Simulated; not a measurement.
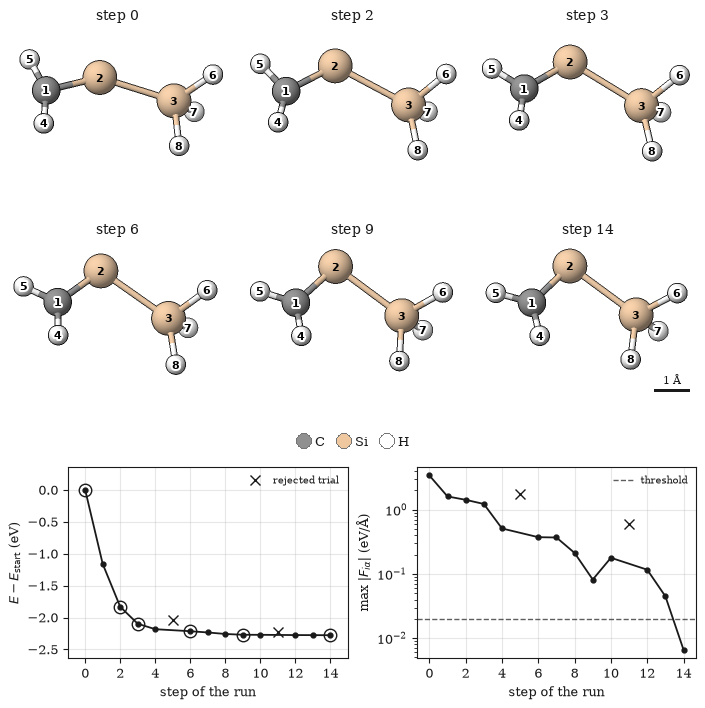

Frames of a relaxation of CH$_{5}$Si$_{2}$ (charge −1), marked on the history of the run. A ball-and-stick model, seen at a tilt.

The run was meant to prepare an end point of a later path (hydrogen shift) calculation, from a guessed geometry; whether the relaxed structure still is that end point isn't judged here.

Method: UKS PBE-D4/def2-mTZVP. Set-up: collinear spin; force threshold 0.02 eV/Å; at most 50 steps.

**Describe the path.**

The atom that moves furthest after the best rigid fit is Si2 (0.85 Å). Largest moves by element: Si 0.85 Å, H 0.80 Å, C 0.49 Å. Near-neighbour distances that change, for instance: Si2–Si3 2.284 → 2.420 Å, C1–Si2 1.737 → 1.784 Å, Si3–H6 1.502 → 1.527 Å, C1–H4 1.113 → 1.099 Å. Bond angles that change, for instance: C1–Si2–Si3 146.0° → 95.2°, H4–C1–H5 149.0° → 112.1°, Si2–C1–H5 95.6° → 119.9°. The energy falls by 2.277 eV in 12 accepted moves (14 points after the start). The largest force component goes from 3.4 to 0.0066 eV/Å. The line search rejected the trial steps at points 5, 11 of the run, counted from 0. The run took 51 s on 2 threads of Arm Neoverse N1, with other jobs on the host, peak memory 0.17 GiB. From step 0 to 2: Si2 moves most (0.39 Å), energy −1.831 eV. From step 2 to 3: H atoms move most (0.20 Å), energy −0.265 eV. From step 3 to 6: H4 moves most (0.27 Å), energy −0.117 eV. From step 6 to 9: H8 moves most (0.35 Å), energy −0.056 eV. From step 9 to 14: H8 moves most (0.12 Å), energy −0.007 eV.

Limits of the set-up: the basis has no diffuse functions, which an anion needs.
